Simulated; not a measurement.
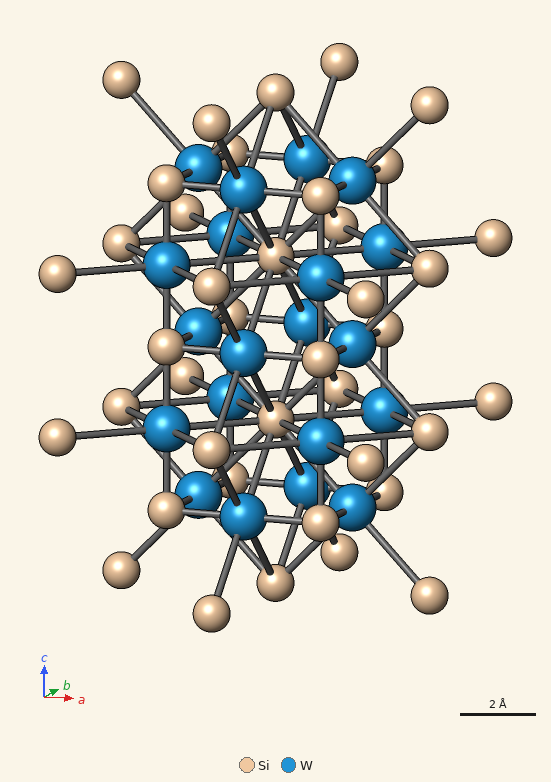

**Figure 1.** The structure as given in the input (ball-and-stick view of the cell of the calculation, seen slightly off an axis; bonded neighbours outside the cell are drawn too).

Single-point calculation of W3Si2

System: W3Si2 (Pm-3m, 10 atoms in the cell).
Method: DFT PBE, scalar-relativistic, plane waves, PAW, no spin polarisation.

The structure was made by a generator, so it may or may not be a known phase.

Input file
```yaml
crystal:
  lattice:
    - [0.0, 4.4667581908, 0.0]
    - [0.0, 0.0, 4.4667581908]
    - [8.9335163816, 0.0, 0.0]
  atoms:
    - { symbol: Si, position: [0.5, 0.5, 0.25] }
    - { symbol: Si, position: [0.5, 0.5, 0.75] }
    - { symbol: Si, position: [0.0, 0.0, 0.0] }
    - { symbol: Si, position: [0.0, 0.0, 0.5] }
    - { symbol: W, position: [0.0, 0.0, 0.25] }
    - { symbol: W, position: [0.0, 0.0, 0.75] }
    - { symbol: W, position: [0.5, 0.0, 0.0] }
    - { symbol: W, position: [0.5, 0.0, 0.5] }
    - { symbol: W, position: [0.0, 0.5, 0.0] }
    - { symbol: W, position: [0.0, 0.5, 0.5] }
basis:
  ecutwfc: 420
kpoints:
  mp_grid: { grid: [6, 6, 4] }
hamiltonian:
  xc: pbe
scf:
  occupations: { method: gaussian, width: 0.2 }
  lower_state_search: "off"
output:
  forces: true
  stress: true
  eigenvalues: true
```

Run as:
```bash
dft run input.yaml --threads 1 --pin off --max-ram 2560MiB --backend cpu --events-out ev --progress --plain --runs-dir out
```

The program's output
```
Engine: dft, x86_64-unknown-linux-gnu
Pseudopotentials: kind: paw
Pseudopotential: Si, paw, valence charge 4, recommended cutoff 420 eV (normal), Si.paw
Pseudopotential: W, paw, valence charge 14, recommended cutoff 420 eV (normal), W.paw
Functional definition: PBE
  parameter kappa = 0.804
  parameter beta = 0.06672455060314922
  exchange = pbe_x(kappa = kappa, mu = beta*pi^2/3)
  correlation = pbe_c(beta = beta)
Crystal: 10 atoms, lattice volume = 178.241 Å³
Basis set: ecut = 420 eV, 3493 PW (Γ), exchange–correlation on 60×60×120 points (8 copies of the dense FFT grid, shifted against one another)
Bands: 60, of which v1, the nominal top of the filled ones, is band 50 counted from 1 (49 counted from 0)
Symmetry: 32 space group operations
Space group: Pm-3m (ITA 221), of the structure as read, at distance tolerance 5.6e-5 Å
k-points: 30 of 144
Non-local potential: Si, projectors of the file, l = 0: 2, l = 1: 2, l = 2: 2
Non-local potential: W, projectors of the file, l = 0: 3, l = 1: 2, l = 2: 2, l = 3: 1
PAW form: soft (Blöchl's): semilocal exchange-correlation on the pseudo side does not see the compensation charge
PAW one-centre angular grid: Si, 110 points (default); XC on 64 Gauss nodes
PAW one-centre angular grid: W, 590 points (default); XC on 64 Gauss nodes
Initial density: superposition of atomic densities (neutral atoms: chi_scale 0, normalization atom), corrected by the library's trained network
Initial wavefunctions: pseudopotential atomic-orbital guess
Functional: x = pbe(κ = 0.804, μ = 0.2195149727645171), c = pbe(β = 0.06672455060314922)
SCF iter   1: F=—  HF=-64837.386948 eV  |F-HF|=—  |Δ(HF+E_count)|=         —  Δρ=1.12e-2  dr2=1.30e-1  ethr=1.77e-3  ⟨swp⟩=5.4  Hψ=6992  notcnv=0
preconditioner: auto → Kerker (q_TF=auto, 2.478 Å⁻¹)  [metal: Δε(μ)=0.012 eV  Ē_g=4.768 eV  σ=0.200 eV  W_gap=0.03  n_scr=46 (ndim 8)  ℏωp=20.1 eV  f_vac=0.000  D(μ)=7.08/eV (n_scr^D=54)]
SCF iter   2: F=—  HF=-64837.357991 eV  |F-HF|=—  |Δ(HF+E_count)|=   2.90e-2  Δρ=5.65e-3  dr2=3.17e-2  ethr=1.30e-4  ⟨swp⟩=1.0  Hψ=2071  notcnv=0
SCF iter   3: F=—  HF=-64837.351691 eV  |F-HF|=—  |Δ(HF+E_count)|=   6.30e-3  Δρ=6.19e-4  dr2=5.33e-4  ethr=3.17e-5  ⟨swp⟩=2.6  Hψ=3035  notcnv=0
SCF iter   4: F=—  HF=-64837.351713 eV  |F-HF|=—  |Δ(HF+E_count)|=   2.22e-5  Δρ=1.41e-4  dr2=3.01e-5  ethr=5.33e-7  ⟨swp⟩=2.0  Hψ=2499  notcnv=0
SCF iter   5: F=—  HF=-64837.352083 eV  |F-HF|=—  |Δ(HF+E_count)|=   3.70e-4  Δρ=2.74e-5  dr2=1.30e-6  ethr=3.01e-8  ⟨swp⟩=2.0  Hψ=2504  notcnv=0
SCF iter   6: F=-64837.352083 eV  HF=-64837.352083 eV  |F-HF|=4.64e-9  |Δ(HF+E_count)|=   4.33e-8  Δρ=7.07e-6  dr2=8.49e-8  ethr=1.00e-10  ⟨swp⟩=9.8  Hψ=7310  notcnv=0
SCF 1 converged in 6 iterations: F = -64837.352083 eV  dr2 = 8.49e-8
  greatest PAW one-centre occupation: 0.999 electrons in one spin orbital (limit 2), on the W atom at site 9 (counted from 0), in its partial waves of l = 0
```

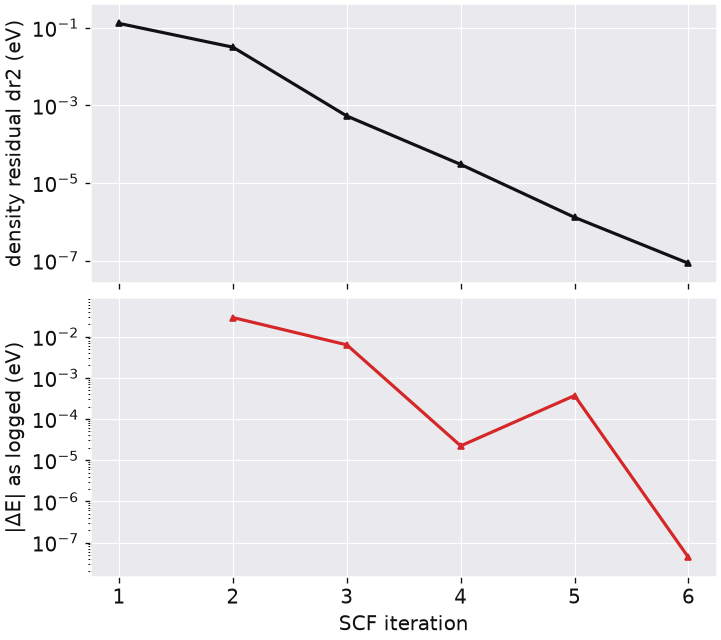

**Figure 2.** Convergence of the self-consistent field: density residual dr2 and size of the energy change against the SCF iteration. The residual falls at every step.

```
SCF converged after 6 iterations
Free energy (F): -64837.352083 eV
Harris-Foulkes:  -64837.352083 eV  (|F-HF|=4.64e-9)
Internal energy: -64837.209070 eV  (E = F + TS)
E sigma→0 (E₀):  -64837.280576 eV
Entropy (-TS):   -0.143012 eV (-14.301 meV/atom)
Fermi energy:    14.702733 eV
--- Per-component energies (eV) ---
  E_band       = -980.698281
  E_kinetic    = 2866.728389
  E_local      = -6168.283615  (includes V_loc(G=0)·N_el)
  E_nonlocal   = 117.926241
  E_hartree    = 2290.247434
  E_xc         = -1817.339733
  E_vxc        = -1612.872155  (∫ρ·V_xc dr)
  E_paw        = -53429.519881  (= ΣΔE_a)
  E_vpaw       = -764.699620  (= ΣTr[D̂ρ^β])
  E_aug_tail   = -0.000313  (compensation charges beyond the density's cutoff)
  E_ewald      = -8696.967593
  E_smearing   = -0.143012  (= −TS)
  E_closure    = -0.000000  (closes the sum)
  Σ components = -64837.352083   (vs F -64837.352083, Δ=0.00e0)
--- Forces (eV/Å), atoms counted from 1 ---
  atom   1  Si     0.00000000     0.00000000     0.00000000
  atom   2  Si     0.00000000     0.00000000     0.00000000
  atom   3  Si    -0.00000000    -0.00000000     0.00000000
  atom   4  Si     0.00000000    -0.00000000     0.00000000
  atom   5  W      0.00000000     0.00000000     0.00000000
  atom   6  W      0.00000000     0.00000000     0.00000000
  atom   7  W      0.00000000     0.00000000    -0.00000000
  atom   8  W      0.00000000     0.00000000    -0.00000000
  atom   9  W      0.00000000     0.00000000    -0.00000000
  atom  10  W     -0.00000000    -0.00000000    -0.00000000
  max |Σ_I F_I| component: 7.49e-30 eV/Å
--- Stress (GPa, compression-positive) ---
        0.103751       0.000000       0.000000
        0.000000       0.088614      -0.000000
        0.000000      -0.000000       0.088614
  P = ⅓ Tr σ = 0.0937 GPa (0.937 kbar)
--- Band table (eV; the first three rows and the last of 30) ---
  k-point 0: bands = ["-59.2407", "-59.2334", "-59.2168", "-59.2150", "-59.2150", "-59.2103", "-23.6820", "-23.6820", "-23.6790", "-23.6290", "-23.6290", "-23.5395", "-23.5360", "-23.5054", "-23.5054", "-23.4895", "-23.4865", "-23.4863", "-23.4863", "-23.4117", "-23.4117", "-23.3759", "-23.3759", "-23.3729", "3.1408", "4.4925", "6.3103", "6.4622", "9.8456", "10.0959", "11.0496", "11.0530", "11.0530", "11.3856", "11.4928", "11.4928", "11.6693", "11.6737", "11.7356", "11.7356", "12.7246", "12.7246", "12.7250", "13.2636", "14.0995", "14.3775", "14.6745", "14.6745", "14.7172", "14.7207", "14.7876", "15.1176", "15.1176", "15.1210", "15.2795", "15.4193", "15.4412", "16.2237", "16.2237", "16.2241"]
  k-point 1: bands = ["-59.2398", "-59.2347", "-59.2155", "-59.2150", "-59.2150", "-59.2110", "-23.6757", "-23.6757", "-23.6690", "-23.6388", "-23.6388", "-23.5945", "-23.5005", "-23.5005", "-23.4891", "-23.4878", "-23.4878", "-23.4870", "-23.4776", "-23.4065", "-23.4065", "-23.3863", "-23.3811", "-23.3811", "3.2818", "4.1965", "6.3817", "6.5617", "9.7012", "10.8524", "11.0892", "11.0892", "11.0924", "11.1608", "11.3286", "11.3551", "11.3551", "11.8250", "11.9300", "11.9300", "12.5744", "12.5744", "12.7007", "12.8713", "13.8318", "13.9273", "14.4904", "14.7284", "14.7581", "14.7581", "14.7816", "15.0145", "15.1089", "15.1089", "15.5417", "15.5645", "15.9305", "16.3859", "16.3859", "17.2851"]
  k-point 2: bands = ["-59.2375", "-59.2375", "-59.2150", "-59.2150", "-59.2130", "-59.2130", "-23.6588", "-23.6588", "-23.6588", "-23.6588", "-23.6399", "-23.6399", "-23.4926", "-23.4926", "-23.4926", "-23.4926", "-23.4880", "-23.4880", "-23.4238", "-23.4238", "-23.3937", "-23.3937", "-23.3937", "-23.3937", "3.6748", "3.6748", "6.5332", "6.5332", "10.2430", "10.2430", "11.1941", "11.1941", "11.1941", "11.1941", "11.2036", "11.2036", "12.0021", "12.0021", "12.2539", "12.2539", "12.2539", "12.2539", "12.2574", "12.2574", "13.4956", "13.4956", "14.7555", "14.7555", "14.7557", "14.7557", "14.9565", "14.9565", "14.9565", "14.9565", "15.7917", "15.7917", "16.8250", "16.8250", "16.9585", "16.9585"]
  k-point 29: bands = ["-59.2233", "-59.2233", "-59.2233", "-59.2233", "-59.2171", "-59.2171", "-23.7829", "-23.7829", "-23.6362", "-23.6362", "-23.5943", "-23.5943", "-23.5943", "-23.5943", "-23.4401", "-23.4401", "-23.4237", "-23.4237", "-23.4237", "-23.4237", "-23.3947", "-23.3947", "-23.3916", "-23.3916", "6.5574", "6.5574", "7.0866", "7.0866", "8.1976", "8.1976", "8.1976", "8.1976", "9.8636", "9.8636", "11.5944", "11.5944", "11.5944", "11.5944", "11.8358", "11.8358", "13.4715", "13.4715", "13.4715", "13.4715", "13.9311", "13.9311", "13.9877", "13.9877", "13.9877", "13.9877", "14.1757", "14.1757", "15.7181", "15.7181", "16.0191", "16.0191", "16.4336", "16.4336", "16.8103", "16.8103"]
```

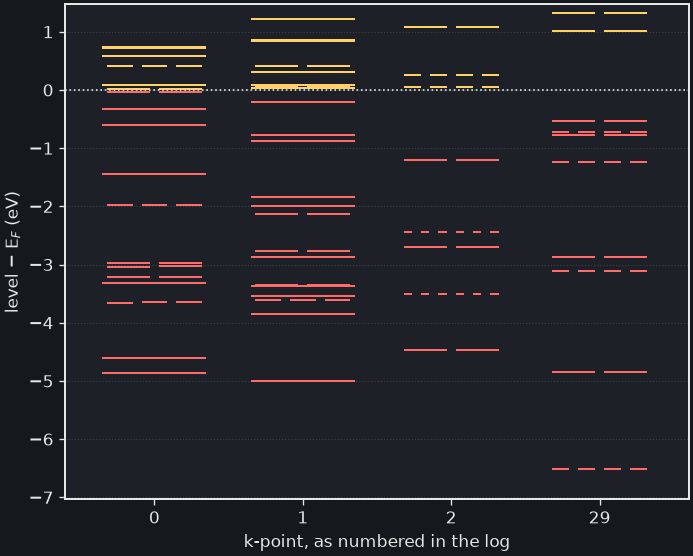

**Figure 3.** Kohn–Sham levels near the Fermi level (dotted) at the few k-points that the log prints; levels within 0.02 eV of each other stand side by side. The system is metallic on the full mesh.

Results in brief

| quantity | value |
| --- | --- |
| outcome | converged |
| space group (tolerance 0.01 Å) | Pm-3m (221) |
| electrons treated | 100 |
| free energy | −64837.3521 eV |
| Fermi energy | 14.703 eV |
| gap on the k-point mesh | none (metallic) |
| pressure | 0.09 GPa |
| largest force (length of the vector) | under 0.001 eV/Å |
| hardware | 1 thread of Intel Xeon @ 2.50GHz (Skylake/Cascade Lake), 128 GiB of memory available, shared host |
| wall time | 17 s |
| peak memory | 0.59 GiB |

Notes

Spin–orbit coupling is left out, which matters for W.
